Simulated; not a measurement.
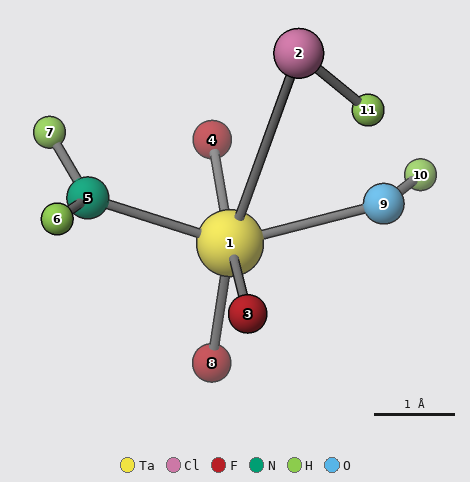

*The starting structure (ball-and-stick view, seen at a tilt; atoms are numbered from 1 in the order of the input). Sticks mark near contacts.*

Bond lengths as drawn: Cl–H 1.35 Å, Cl–Ta 3.17 Å, F–Ta 1.88 to 1.91 Å, H–N 1.03 Å, H–O 0.98 Å, N–Ta 1.98 Å and O–Ta 2.00 Å.

**TaNH4ClOF3: molecular dynamics (part 1 of 3)**

- system: TaNH4ClOF3
- method: RKS PBE-D4/def2-SVP

It belongs to a series of runs on one base structure; here: dynamics from the highest image of the converged band. Figures and captions count atoms from 1; the log counts them from 0 in places.

Input:
```yaml
crystal:
  periodic: [false, false, false]
  atoms:
    - { symbol: Ta, position_ang: [-0.537688, -0.385675, 0.347734] }
    - { symbol: Cl, position_ang: [2.486047, 0.518763, 0.624664] }
    - { symbol: F, position_ang: [-0.482629, 0.167131, 2.158723] }
    - { symbol: F, position_ang: [-0.162109, -0.685115, -1.499297] }
    - { symbol: "N", position_ang: [-0.740491, 1.516652, -0.168966] }
    - { symbol: H, position_ang: [-0.784035, 2.277538, 0.518431] }
    - { symbol: H, position_ang: [-0.474116, 1.883668, -1.088966] }
    - { symbol: F, position_ang: [-2.250331, -1.149834, 0.359522] }
    - { symbol: O, position_ang: [0.807273, -1.818804, 0.738413] }
    - { symbol: H, position_ang: [1.020338, -2.542446, 0.119651] }
    - { symbol: H, position_ang: [2.071741, -0.756578, 0.808992] }
basis:
  gaussian: { orbitals: def2-SVP }
hamiltonian:
  xc: pbe
  dispersion: d4
md:
  timestep: 0.5
  n_steps: 200
  ensemble: nve
  temperature: 100.0
  initial_velocities: maxwell_boltzmann
  seed: 7512
```

Run on 4 threads of Arm Neoverse V1, 24 GiB of memory available, shared host.

Launched with:
```bash
dft run input.yaml --threads 4 --pin off --max-ram 5120MiB --backend cpu --events-out ev --progress --plain --runs-dir out
```

What the program printed:
```
Engine: dft, aarch64-unknown-linux-gnu
Functional definition: PBE
  parameter kappa = 0.804
  parameter beta = 0.06672455060314922
  exchange = pbe_x(kappa = kappa, mu = beta*pi^2/3)
  correlation = pbe_c(beta = beta)
1490 factors; their error is unknown
mean field evaluation 1: about -25788.5841 eV, gradient 1.0e2 eV
mean field evaluation 2: about -25561.2036 eV, gradient 2.8e2 eV
mean field evaluation 4: about -25806.0288 eV, gradient 2.3e1 eV
mean field evaluation 8: about -25806.8617 eV, gradient 4.6e-1 eV
mean field evaluation 16: about -25806.7818 eV, gradient 6.0e-3 eV
mean field -25806.78184245 eV, -948.3817402452 hartree, gradient 4.9e-5 eV, S^2 0.000000; 0 other end points of the search recorded, 0 dependent functions left out
the calculation of the forces begins
reference -25806.78190957 eV, -948.3817427116 hartree; 38, 38 occupied and 102, 102 virtual orbitals, 1490 factors
md step     0: t =     0.00 fs  T =   100.0 K  F+E_penalty+E_count = -25807.02311575 eV  E_kin = 0.116334 eV  conserved = -25806.90678175 eV  (33 SCF iters)
these checks for a lower state are left out or cut short: starts, cluster_reference, orbital_swaps, neighbouring_geometries, increment
1490 factors; their error is unknown
mean field -25806.77853697 eV, -948.3816187709 hartree, gradient 1.2e-5 eV, S^2 0.000000; 0 other end points of the search recorded, 0 dependent functions left out
the calculation of the forces begins
reference -25806.77860406 eV, -948.3816212365 hartree; 38, 38 occupied and 102, 102 virtual orbitals, 1490 factors
md step     1: t =     0.50 fs  T =    97.2 K  F+E_penalty+E_count = -25807.01974130 eV  E_kin = 0.113058 eV  conserved = -25806.90668380 eV  (33 SCF iters)
[... from here on the SCF iterations and repeated set-up lines of each step are left out, up to the last step ...]
md step     2: t =     1.00 fs  T =    90.0 K  F+E_penalty+E_count = -25807.01117346 eV  E_kin = 0.104691 eV  conserved = -25806.90648202 eV  (33 SCF iters)
md step     3: t =     1.50 fs  T =    81.0 K  F+E_penalty+E_count = -25807.00049920 eV  E_kin = 0.094239 eV  conserved = -25806.90626048 eV  (33 SCF iters)
md step     4: t =     2.00 fs  T =    73.1 K  F+E_penalty+E_count = -25806.99116339 eV  E_kin = 0.085068 eV  conserved = -25806.90609557 eV  (33 SCF iters)
md step     5: t =     2.50 fs  T =    68.5 K  F+E_penalty+E_count = -25806.98575209 eV  E_kin = 0.079716 eV  conserved = -25806.90603594 eV  (33 SCF iters)
md step     6: t =     3.00 fs  T =    68.0 K  F+E_penalty+E_count = -25806.98520640 eV  E_kin = 0.079112 eV  conserved = -25806.90609424 eV  (33 SCF iters)
md step     7: t =     3.50 fs  T =    70.8 K  F+E_penalty+E_count = -25806.98861384 eV  E_kin = 0.082367 eV  conserved = -25806.90624655 eV  (33 SCF iters)
md step     8: t =     4.00 fs  T =    74.9 K  F+E_penalty+E_count = -25806.99359667 eV  E_kin = 0.087160 eV  conserved = -25806.90643640 eV  (33 SCF iters)
md step     9: t =     4.50 fs  T =    77.9 K  F+E_penalty+E_count = -25806.99721831 eV  E_kin = 0.090631 eV  conserved = -25806.90658767 eV  (33 SCF iters)
md step    10: t =     5.00 fs  T =    77.8 K  F+E_penalty+E_count = -25806.99718463 eV  E_kin = 0.090555 eV  conserved = -25806.90662992 eV  (33 SCF iters)
md step    11: t =     5.50 fs  T =    74.3 K  F+E_penalty+E_count = -25806.99292304 eV  E_kin = 0.086389 eV  conserved = -25806.90653440 eV  (33 SCF iters)
md step    12: t =     6.00 fs  T =    68.5 K  F+E_penalty+E_count = -25806.98598827 eV  E_kin = 0.079646 eV  conserved = -25806.90634233 eV  (33 SCF iters)
md step    13: t =     6.50 fs  T =    63.0 K  F+E_penalty+E_count = -25806.97939086 eV  E_kin = 0.073234 eV  conserved = -25806.90615734 eV  (33 SCF iters)
md step    14: t =     7.00 fs  T =    60.1 K  F+E_penalty+E_count = -25806.97599620 eV  E_kin = 0.069905 eV  conserved = -25806.90609134 eV  (33 SCF iters)
md step    15: t =     7.50 fs  T =    60.7 K  F+E_penalty+E_count = -25806.97683433 eV  E_kin = 0.070644 eV  conserved = -25806.90619044 eV  (33 SCF iters)
md step    16: t =     8.00 fs  T =    63.6 K  F+E_penalty+E_count = -25806.98040794 eV  E_kin = 0.074007 eV  conserved = -25806.90640114 eV  (33 SCF iters)
md step    17: t =     8.50 fs  T =    66.1 K  F+E_penalty+E_count = -25806.98349587 eV  E_kin = 0.076890 eV  conserved = -25806.90660584 eV  (33 SCF iters)
md step    18: t =     9.00 fs  T =    65.5 K  F+E_penalty+E_count = -25806.98293418 eV  E_kin = 0.076237 eV  conserved = -25806.90669672 eV  (34 SCF iters)
md step    19: t =     9.50 fs  T =    60.7 K  F+E_penalty+E_count = -25806.97726938 eV  E_kin = 0.070636 eV  conserved = -25806.90663371 eV  (33 SCF iters)
md step    20: t =    10.00 fs  T =    52.4 K  F+E_penalty+E_count = -25806.96741155 eV  E_kin = 0.060960 eV  conserved = -25806.90645154 eV  (33 SCF iters)
md step    21: t =    10.50 fs  T =    42.9 K  F+E_penalty+E_count = -25806.95613551 eV  E_kin = 0.049905 eV  conserved = -25806.90623038 eV  (33 SCF iters)
md step    22: t =    11.00 fs  T =    35.1 K  F+E_penalty+E_count = -25806.94685777 eV  E_kin = 0.040802 eV  conserved = -25806.90605552 eV  (33 SCF iters)
md step    23: t =    11.50 fs  T =    31.2 K  F+E_penalty+E_count = -25806.94230205 eV  E_kin = 0.036315 eV  conserved = -25806.90598719 eV  (33 SCF iters)
md step    24: t =    12.00 fs  T =    32.2 K  F+E_penalty+E_count = -25806.94353839 eV  E_kin = 0.037492 eV  conserved = -25806.90604603 eV  (33 SCF iters)
md step    25: t =    12.50 fs  T =    37.3 K  F+E_penalty+E_count = -25806.94964817 eV  E_kin = 0.043438 eV  conserved = -25806.90621048 eV  (33 SCF iters)
md step    26: t =    13.00 fs  T =    44.4 K  F+E_penalty+E_count = -25806.95806240 eV  E_kin = 0.051638 eV  conserved = -25806.90642397 eV  (33 SCF iters)
md step    27: t =    13.50 fs  T =    50.6 K  F+E_penalty+E_count = -25806.96545843 eV  E_kin = 0.058848 eV  conserved = -25806.90661045 eV  (33 SCF iters)
md step    28: t =    14.00 fs  T =    53.5 K  F+E_penalty+E_count = -25806.96895846 eV  E_kin = 0.062260 eV  conserved = -25806.90669860 eV  (33 SCF iters)
md step    29: t =    14.50 fs  T =    52.1 K  F+E_penalty+E_count = -25806.96723829 eV  E_kin = 0.060587 eV  conserved = -25806.90665087 eV  (33 SCF iters)
md step    30: t =    15.00 fs  T =    46.9 K  F+E_penalty+E_count = -25806.96108850 eV  E_kin = 0.054602 eV  conserved = -25806.90648678 eV  (33 SCF iters)
md step    31: t =    15.50 fs  T =    40.2 K  F+E_penalty+E_count = -25806.95309073 eV  E_kin = 0.046810 eV  conserved = -25806.90628063 eV  (33 SCF iters)
md step    32: t =    16.00 fs  T =    34.7 K  F+E_penalty+E_count = -25806.94645684 eV  E_kin = 0.040329 eV  conserved = -25806.90612820 eV  (33 SCF iters)
md step    33: t =    16.50 fs  T =    32.2 K  F+E_penalty+E_count = -25806.94355511 eV  E_kin = 0.037459 eV  conserved = -25806.90609581 eV  (33 SCF iters)
md step    34: t =    17.00 fs  T =    33.3 K  F+E_penalty+E_count = -25806.94489405 eV  E_kin = 0.038709 eV  conserved = -25806.90618466 eV  (33 SCF iters)
md step    35: t =    17.50 fs  T =    36.8 K  F+E_penalty+E_count = -25806.94910109 eV  E_kin = 0.042767 eV  conserved = -25806.90633378 eV  (33 SCF iters)
md step    36: t =    18.00 fs  T =    40.7 K  F+E_penalty+E_count = -25806.95384852 eV  E_kin = 0.047389 eV  conserved = -25806.90645935 eV  (33 SCF iters)
md step    37: t =    18.50 fs  T =    43.5 K  F+E_penalty+E_count = -25806.95713932 eV  E_kin = 0.050637 eV  conserved = -25806.90650219 eV  (33 SCF iters)
md step    38: t =    19.00 fs  T =    44.5 K  F+E_penalty+E_count = -25806.95823379 eV  E_kin = 0.051780 eV  conserved = -25806.90645330 eV  (34 SCF iters)
md step    39: t =    19.50 fs  T =    44.2 K  F+E_penalty+E_count = -25806.95781072 eV  E_kin = 0.051461 eV  conserved = -25806.90634969 eV  (35 SCF iters)
md step    40: t =    20.00 fs  T =    44.0 K  F+E_penalty+E_count = -25806.95742119 eV  E_kin = 0.051173 eV  conserved = -25806.90624824 eV  (34 SCF iters)
md step    41: t =    20.50 fs  T =    45.1 K  F+E_penalty+E_count = -25806.95861463 eV  E_kin = 0.052416 eV  conserved = -25806.90619855 eV  (34 SCF iters)
md step    42: t =    21.00 fs  T =    48.1 K  F+E_penalty+E_count = -25806.96216063 eV  E_kin = 0.055936 eV  conserved = -25806.90622511 eV  (33 SCF iters)
md step    43: t =    21.50 fs  T =    52.7 K  F+E_penalty+E_count = -25806.96765949 eV  E_kin = 0.061339 eV  conserved = -25806.90632040 eV  (33 SCF iters)
md step    44: t =    22.00 fs  T =    57.8 K  F+E_penalty+E_count = -25806.97365727 eV  E_kin = 0.067209 eV  conserved = -25806.90644793 eV  (33 SCF iters)
md step    45: t =    22.50 fs  T =    61.6 K  F+E_penalty+E_count = -25806.97821667 eV  E_kin = 0.071662 eV  conserved = -25806.90655505 eV  (33 SCF iters)
md step    46: t =    23.00 fs  T =    62.9 K  F+E_penalty+E_count = -25806.97974180 eV  E_kin = 0.073150 eV  conserved = -25806.90659221 eV  (33 SCF iters)
md step    47: t =    23.50 fs  T =    61.2 K  F+E_penalty+E_count = -25806.97773384 eV  E_kin = 0.071196 eV  conserved = -25806.90653772 eV  (33 SCF iters)
md step    48: t =    24.00 fs  T =    57.3 K  F+E_penalty+E_count = -25806.97311283 eV  E_kin = 0.066701 eV  conserved = -25806.90641133 eV  (33 SCF iters)
md step    49: t =    24.50 fs  T =    53.0 K  F+E_penalty+E_count = -25806.96790297 eV  E_kin = 0.061636 eV  conserved = -25806.90626654 eV  (33 SCF iters)
md step    50: t =    25.00 fs  T =    50.1 K  F+E_penalty+E_count = -25806.96440195 eV  E_kin = 0.058238 eV  conserved = -25806.90616389 eV  (33 SCF iters)
md step    51: t =    25.50 fs  T =    49.9 K  F+E_penalty+E_count = -25806.96423890 eV  E_kin = 0.058096 eV  conserved = -25806.90614323 eV  (33 SCF iters)
md step    52: t =    26.00 fs  T =    52.9 K  F+E_penalty+E_count = -25806.96774705 eV  E_kin = 0.061537 eV  conserved = -25806.90621026 eV  (33 SCF iters)
md step    53: t =    26.50 fs  T =    58.1 K  F+E_penalty+E_count = -25806.97387045 eV  E_kin = 0.067533 eV  conserved = -25806.90633740 eV  (33 SCF iters)
md step    54: t =    27.00 fs  T =    63.7 K  F+E_penalty+E_count = -25806.98059783 eV  E_kin = 0.074124 eV  conserved = -25806.90647400 eV  (33 SCF iters)
md step    55: t =    27.50 fs  T =    68.1 K  F+E_penalty+E_count = -25806.98575443 eV  E_kin = 0.079188 eV  conserved = -25806.90656630 eV  (33 SCF iters)
md step    56: t =    28.00 fs  T =    69.8 K  F+E_penalty+E_count = -25806.98783755 eV  E_kin = 0.081256 eV  conserved = -25806.90658158 eV  (33 SCF iters)
md step    57: t =    28.50 fs  T =    68.8 K  F+E_penalty+E_count = -25806.98652576 eV  E_kin = 0.080003 eV  conserved = -25806.90652310 eV  (33 SCF iters)
md step    58: t =    29.00 fs  T =    65.5 K  F+E_penalty+E_count = -25806.98263937 eV  E_kin = 0.076214 eV  conserved = -25806.90642544 eV  (33 SCF iters)
md step    59: t =    29.50 fs  T =    61.3 K  F+E_penalty+E_count = -25806.97762402 eV  E_kin = 0.071290 eV  conserved = -25806.90633371 eV  (33 SCF iters)
md step    60: t =    30.00 fs  T =    57.2 K  F+E_penalty+E_count = -25806.97286219 eV  E_kin = 0.066580 eV  conserved = -25806.90628176 eV  (33 SCF iters)
md step    61: t =    30.50 fs  T =    54.0 K  F+E_penalty+E_count = -25806.96914995 eV  E_kin = 0.062871 eV  conserved = -25806.90627878 eV  (33 SCF iters)
md step    62: t =    31.00 fs  T =    51.8 K  F+E_penalty+E_count = -25806.96654940 eV  E_kin = 0.060240 eV  conserved = -25806.90630892 eV  (33 SCF iters)
md step    63: t =    31.50 fs  T =    50.1 K  F+E_penalty+E_count = -25806.96462980 eV  E_kin = 0.058288 eV  conserved = -25806.90634159 eV  (33 SCF iters)
md step    64: t =    32.00 fs  T =    48.6 K  F+E_penalty+E_count = -25806.96292687 eV  E_kin = 0.056576 eV  conserved = -25806.90635120 eV  (33 SCF iters)
md step    65: t =    32.50 fs  T =    47.3 K  F+E_penalty+E_count = -25806.96132617 eV  E_kin = 0.054992 eV  conserved = -25806.90633402 eV  (33 SCF iters)
md step    66: t =    33.00 fs  T =    46.2 K  F+E_penalty+E_count = -25806.96011333 eV  E_kin = 0.053802 eV  conserved = -25806.90631107 eV  (33 SCF iters)
md step    67: t =    33.50 fs  T =    45.9 K  F+E_penalty+E_count = -25806.95966068 eV  E_kin = 0.053351 eV  conserved = -25806.90630942 eV  (33 SCF iters)
md step    68: t =    34.00 fs  T =    46.2 K  F+E_penalty+E_count = -25806.96002704 eV  E_kin = 0.053690 eV  conserved = -25806.90633690 eV  (34 SCF iters)
md step    69: t =    34.50 fs  T =    46.8 K  F+E_penalty+E_count = -25806.96083260 eV  E_kin = 0.054456 eV  conserved = -25806.90637662 eV  (34 SCF iters)
md step    70: t =    35.00 fs  T =    47.3 K  F+E_penalty+E_count = -25806.96149082 eV  E_kin = 0.055084 eV  conserved = -25806.90640725 eV  (34 SCF iters)
md step    71: t =    35.50 fs  T =    47.4 K  F+E_penalty+E_count = -25806.96151766 eV  E_kin = 0.055094 eV  conserved = -25806.90642347 eV  (34 SCF iters)
md step    72: t =    36.00 fs  T =    46.6 K  F+E_penalty+E_count = -25806.96062828 eV  E_kin = 0.054195 eV  conserved = -25806.90643286 eV  (34 SCF iters)
md step    73: t =    36.50 fs  T =    44.9 K  F+E_penalty+E_count = -25806.95865421 eV  E_kin = 0.052217 eV  conserved = -25806.90643738 eV  (34 SCF iters)
md step    74: t =    37.00 fs  T =    42.2 K  F+E_penalty+E_count = -25806.95552739 eV  E_kin = 0.049101 eV  conserved = -25806.90642667 eV  (34 SCF iters)
md step    75: t =    37.50 fs  T =    38.7 K  F+E_penalty+E_count = -25806.95142351 eV  E_kin = 0.045033 eV  conserved = -25806.90639069 eV  (34 SCF iters)
md step    76: t =    38.00 fs  T =    34.9 K  F+E_penalty+E_count = -25806.94689044 eV  E_kin = 0.040555 eV  conserved = -25806.90633589 eV  (34 SCF iters)
md step    77: t =    38.50 fs  T =    31.3 K  F+E_penalty+E_count = -25806.94274684 eV  E_kin = 0.036462 eV  conserved = -25806.90628445 eV  (34 SCF iters)
md step    78: t =    39.00 fs  T =    28.8 K  F+E_penalty+E_count = -25806.93975513 eV  E_kin = 0.033496 eV  conserved = -25806.90625959 eV  (33 SCF iters)
md step    79: t =    39.50 fs  T =    27.5 K  F+E_penalty+E_count = -25806.93828550 eV  E_kin = 0.032017 eV  conserved = -25806.90626838 eV  (33 SCF iters)
md step    80: t =    40.00 fs  T =    27.4 K  F+E_penalty+E_count = -25806.93821829 eV  E_kin = 0.031922 eV  conserved = -25806.90629626 eV  (33 SCF iters)
md step    81: t =    40.50 fs  T =    28.2 K  F+E_penalty+E_count = -25806.93916269 eV  E_kin = 0.032845 eV  conserved = -25806.90631751 eV  (34 SCF iters)
md step    82: t =    41.00 fs  T =    29.7 K  F+E_penalty+E_count = -25806.94082961 eV  E_kin = 0.034513 eV  conserved = -25806.90631668 eV  (33 SCF iters)
md step    83: t =    41.50 fs  T =    31.8 K  F+E_penalty+E_count = -25806.94324220 eV  E_kin = 0.036937 eV  conserved = -25806.90630549 eV  (33 SCF iters)
md step    84: t =    42.00 fs  T =    34.6 K  F+E_penalty+E_count = -25806.94654906 eV  E_kin = 0.040232 eV  conserved = -25806.90631666 eV  (34 SCF iters)
md step    85: t =    42.50 fs  T =    38.0 K  F+E_penalty+E_count = -25806.95054221 eV  E_kin = 0.044169 eV  conserved = -25806.90637349 eV  (34 SCF iters)
md step    86: t =    43.00 fs  T =    41.1 K  F+E_penalty+E_count = -25806.95432964 eV  E_kin = 0.047869 eV  conserved = -25806.90646017 eV  (34 SCF iters)
md step    87: t =    43.50 fs  T =    43.0 K  F+E_penalty+E_count = -25806.95658933 eV  E_kin = 0.050065 eV  conserved = -25806.90652442 eV  (35 SCF iters)
md step    88: t =    44.00 fs  T =    42.8 K  F+E_penalty+E_count = -25806.95634510 eV  E_kin = 0.049827 eV  conserved = -25806.90651796 eV  (34 SCF iters)
md step    89: t =    44.50 fs  T =    40.6 K  F+E_penalty+E_count = -25806.95368049 eV  E_kin = 0.047244 eV  conserved = -25806.90643667 eV  (34 SCF iters)
md step    90: t =    45.00 fs  T =    37.4 K  F+E_penalty+E_count = -25806.94980749 eV  E_kin = 0.043484 eV  conserved = -25806.90632324 eV  (34 SCF iters)
md step    91: t =    45.50 fs  T =    34.6 K  F+E_penalty+E_count = -25806.94644275 eV  E_kin = 0.040210 eV  conserved = -25806.90623301 eV  (34 SCF iters)
md step    92: t =    46.00 fs  T =    33.3 K  F+E_penalty+E_count = -25806.94498012 eV  E_kin = 0.038784 eV  conserved = -25806.90619642 eV  (33 SCF iters)
md step    93: t =    46.50 fs  T =    34.2 K  F+E_penalty+E_count = -25806.94600428 eV  E_kin = 0.039793 eV  conserved = -25806.90621079 eV  (33 SCF iters)
md step    94: t =    47.00 fs  T =    37.0 K  F+E_penalty+E_count = -25806.94929844 eV  E_kin = 0.043042 eV  conserved = -25806.90625650 eV  (33 SCF iters)
md step    95: t =    47.50 fs  T =    41.1 K  F+E_penalty+E_count = -25806.95412476 eV  E_kin = 0.047809 eV  conserved = -25806.90631611 eV  (33 SCF iters)
md step    96: t =    48.00 fs  T =    45.7 K  F+E_penalty+E_count = -25806.95950483 eV  E_kin = 0.053127 eV  conserved = -25806.90637830 eV  (33 SCF iters)
md step    97: t =    48.50 fs  T =    49.9 K  F+E_penalty+E_count = -25806.96443002 eV  E_kin = 0.058000 eV  conserved = -25806.90642985 eV  (33 SCF iters)
md step    98: t =    49.00 fs  T =    53.0 K  F+E_penalty+E_count = -25806.96809516 eV  E_kin = 0.061644 eV  conserved = -25806.90645128 eV  (33 SCF iters)
md step    99: t =    49.50 fs  T =    54.8 K  F+E_penalty+E_count = -25806.97019977 eV  E_kin = 0.063773 eV  conserved = -25806.90642671 eV  (33 SCF iters)
md step   100: t =    50.00 fs  T =    55.7 K  F+E_penalty+E_count = -25806.97116936 eV  E_kin = 0.064807 eV  conserved = -25806.90636203 eV  (33 SCF iters)
md step   101: t =    50.50 fs  T =    56.5 K  F+E_penalty+E_count = -25806.97203453 eV  E_kin = 0.065740 eV  conserved = -25806.90629415 eV  (33 SCF iters)
md step   102: t =    51.00 fs  T =    58.1 K  F+E_penalty+E_count = -25806.97384894 eV  E_kin = 0.067573 eV  conserved = -25806.90627548 eV  (34 SCF iters)
md step   103: t =    51.50 fs  T =    60.7 K  F+E_penalty+E_count = -25806.97690392 eV  E_kin = 0.070569 eV  conserved = -25806.90633509 eV  (33 SCF iters)
md step   104: t =    52.00 fs  T =    63.5 K  F+E_penalty+E_count = -25806.98031074 eV  E_kin = 0.073863 eV  conserved = -25806.90644815 eV  (33 SCF iters)
md step   105: t =    52.50 fs  T =    65.2 K  F+E_penalty+E_count = -25806.98238532 eV  E_kin = 0.075840 eV  conserved = -25806.90654504 eV  (33 SCF iters)
```

Timing: the PBE-D4/def2-SVP dynamics run behind this (11 atoms in its input) took 7.8 min (wall time) on 4 threads of Arm Neoverse V1. The machine was shared, so the time is rough. The program was a development build.
